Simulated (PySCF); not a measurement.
**CO, SMILES `[C-]#[O+]`: what the electrons do**

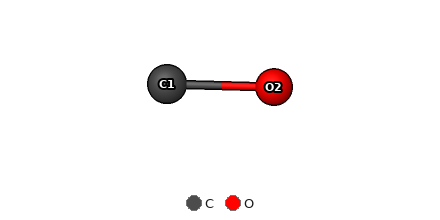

The molecule, with its atoms numbered as below. No frequency check shows the geometry to be a minimum.

Geometry (Å), atoms numbered from 1:

```
C1       0.6442    0.0000    0.0000
O2      -0.4831    0.0000    0.0000
```

Part 1: Bonding charge

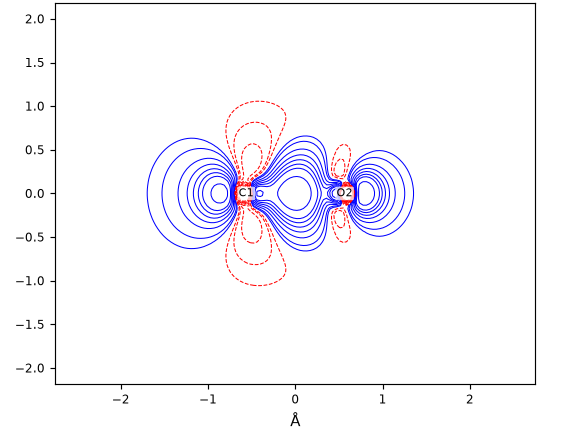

Deformation density (molecule less spherical, spin-averaged free atoms) in a plane that holds the bond; contours at ±0.05 to ±0.8 e/Å³; solid blue lines: gain, dashed red lines: loss.

Level of theory: TPSSh/def2-SVPD (PySCF), at a geometry from GFN2-xTB.

How much density has each bond in this plane gained at its critical point, relative to the free atoms?

Answer. C1–O2: +0.82 e/Å³ at the bond critical point (bond length 1.13 Å). In all, 0.5 electrons gather in the regions of gain relative to the promolecule.

Where do the Hirshfeld charges lie?

Answer. The highest Hirshfeld charge is on C1 (+0.08 e), the lowest on O2 (−0.08 e).

```csv
atom,charge (e)
C1,+0.08
O2,−0.08
```

Part 2: Electrostatic potential

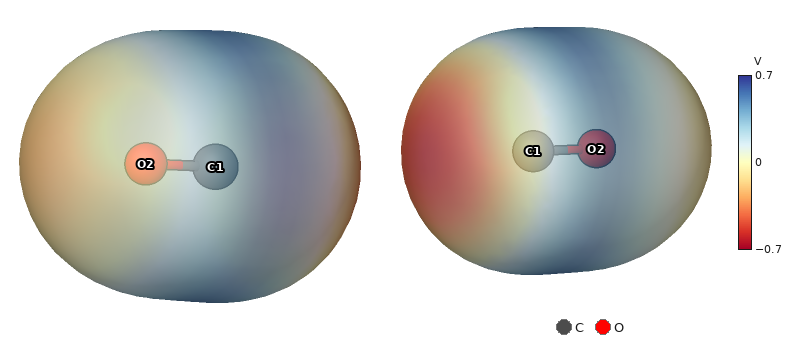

Electrostatic potential on the surface of electron density 0.001 a.u. (back view left, front view right).

Where are the extremes of the potential on the surface?

Answer. Highest: 0.53 V, off the C1–O2 bond (1.9 to 2.0 Å from its atoms), and at like points elsewhere. Lowest: −0.61 V, 2.0 Å from C1. Further minima include −0.26 V, 1.7 Å from O2. The surface is sampled at points, so like sites can differ by a few per cent and only the strongest of them is named.

What volume does the surface enclose, and what is the dipole moment?

Answer. About 39 Å³; the dipole moment is 0.2 D.

Part 3: In an electric field

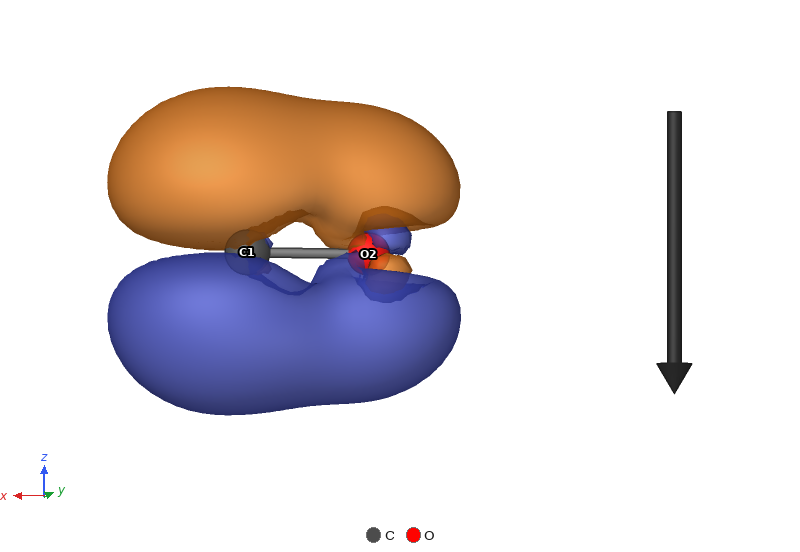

Change of the electron density in a uniform field of 0.26 V/Å along −z (arrow), surfaces at ±0.001 e/Å³ (orange: gain, blue: loss).

Method: PBE0/def2-SVPD; geometry: GFN2-xTB; program: PySCF.

The field was applied in both directions; the picture shows the one opposite to the script's first.

What dipole is induced, and what polarisability does it imply?

Answer. The induced dipole is 0.15 D (along the field); α along this axis, from the fields in both directions, is 12 bohr³ (1.7 Å³).

Part 4: Removing or adding an electron

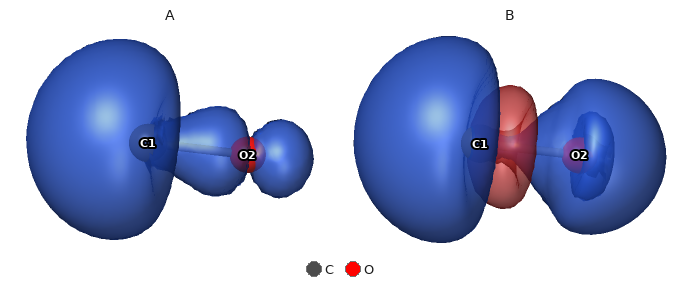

The Fukui function f⁻ from two separate SCF calculations and the density of the HOMO, at ±0.04 e/Å³ (blue positive, red negative).

PySCF calculation, B3LYP/def2-SVPD, gas phase; geometry: GFN2-xTB.

Which panel is which, and how good is the frozen-orbital picture?

Answer. B is f⁻ (it has negative regions), A the HOMO density. The HOMO lies on C1 (86 %) and O2 (14 %); f⁻ (Hirshfeld-condensed) is largest on C1 (0.69); the vertical ionisation energy is 14.17 eV. Relaxation shifts 17 % of the electron between atoms. The orbital energy is −10.50 eV.

Part 5: Localised orbitals

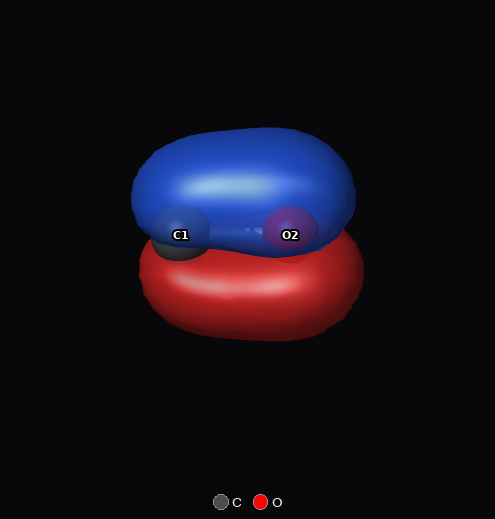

Intrinsic bond orbitals (IBO), occupied; each surface holds about 85 % of the orbital's density. Energies are diagonal elements of the Fock matrix.

PySCF calculation, PBE/def2-SVP, gas phase; geometry: GFN2-xTB.

What does this orbital represent?

Answer. π bond O2–C1 (O2 71 %, C1 29 %; −11.7 eV).

How do all the valence pairs divide up?

Answer. 5 pairs: 2 lone pairs, 2 two-centre π bonds and 1 σ bond.

The PySCF runs shown took 4.3 s, 3.9 s, 10 s and 1.6 s on 1 thread of Intel(R) Xeon(R) Platinum 8259CL CPU @ 2.50GHz (Skylake/Cascade Lake), on a shared host.
